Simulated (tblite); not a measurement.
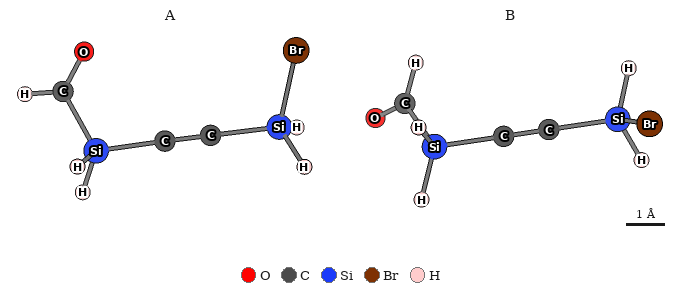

Two geometries of C3H5BrOSi2, drawn at one scale. One is the start of a relaxation, the other its converged end. The picture is a ball-and-stick view, seen face on.

All numbers below come from GFN2-xTB geometry optimisation, gas phase (tblite 0.8.0). 

Which of the two is the end point?

Answer. Structure B is the relaxed one. The atom that moves furthest after the best rigid fit is the O atom (2.64 Å). Largest moves by element: O 2.64 Å, Br 2.18 Å, H 1.75 Å, C 0.59 Å, Si 0.47 Å. Near-neighbour distances that change, for instance: C–Si 1.831 → 1.924 Å, Br–Si 2.278 → 2.229 Å, H–Si 1.487 → 1.455 Å, C–H 1.085 → 1.113 Å. Among the angles between lasting bonds that change: H–Si–H 105.1° → 114.9°, C–Si–C 110.8° → 103.7°, C–Si–H 106.3° → 111.2°. Among other motions, groups turn about C–Si by about 150°. The energy falls by 27.1 kJ/mol in 275 geometry steps. Cost: 3.6 s on 1 thread of Arm Neoverse N1 (shared host).
